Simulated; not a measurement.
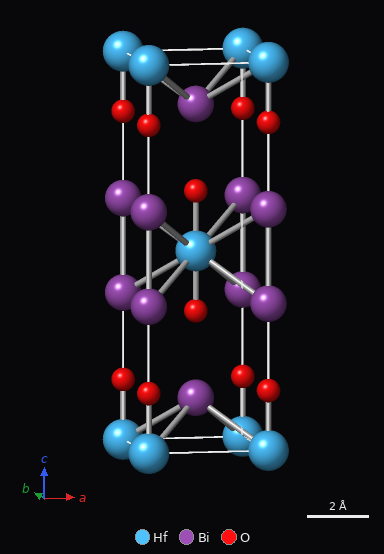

This ball-and-stick model is shown slightly off an axis. One conventional unit cell is framed, with atoms on its boundary repeated. Cell: a = 4.04 Å, b = 4.04 Å, c = 12.91 Å, α = 90.00°, β = 90.00°, γ = 90.00°.

It derives from a structure type filled with these elements by a generator (whether the compound takes this form wasn't checked). Earlier steps of the study may have refined or changed the cell and positions. The program was used for an electronic-structure calculation on it.

Question: Describe the arrangement of the atoms.

Answer: It has the composition HfBi2O2. It is body-centred tetragonal, space group I4/mmm (No. 139). Counting shared atoms by their share gives 2 Hf, 4 Bi, 4 O, or 10 atoms. Each Hf atom is coordinated by eight Bi and two O (about 3.3 Å to Bi, 2.0 Å to O). The Bi atoms are each bonded to four Hf and one Bi (about 3.3 Å to Hf, 3.1 Å to Bi). The O atoms are each bonded to one Hf at about 2.0 Å. The bonds build HfBi2O2 layers parallel to (001).

Setup: unnamed code, DFT PBE, scalar-relativistic, plane waves, PAW; a cutoff energy of 420 eV, k-points about 0.16 Å⁻¹ apart, Gaussian smearing of 0.1 eV, no spin polarisation.

Question: Is it conducting or gapped at this level?

Answer: A metal: bands cross the Fermi level.

Question: What charge does Bader's analysis assign to each element?

Answer: Hf +1.57 e; Bi +0.41 e; O -1.20 e.

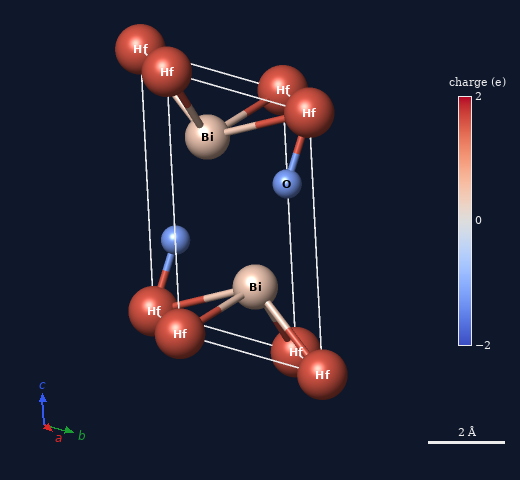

The atoms coloured by those charges. The run's cell of 5 atoms is drawn in a reduced setting, so axes and origin can differ from the first picture.

Question: Is this an equilibrium geometry for the method given?

Answer: Yes. All forces vanish to within 0.01 eV/Å. The pressure is 0.0 GPa, close to zero.

The PBE single point behind this (5 atoms in its input) took 1.8 min of wall time on one thread of Intel Xeon 6975P-C (Granite Rapids), with a peak memory of 1.4 GiB. The command was `dft run input.yaml --threads 1 --pin off --max-ram 2560MiB --backend cpu --events-out ev --progress --plain --runs-dir out`. The host was shared, so the time is rough. The program was a development build.
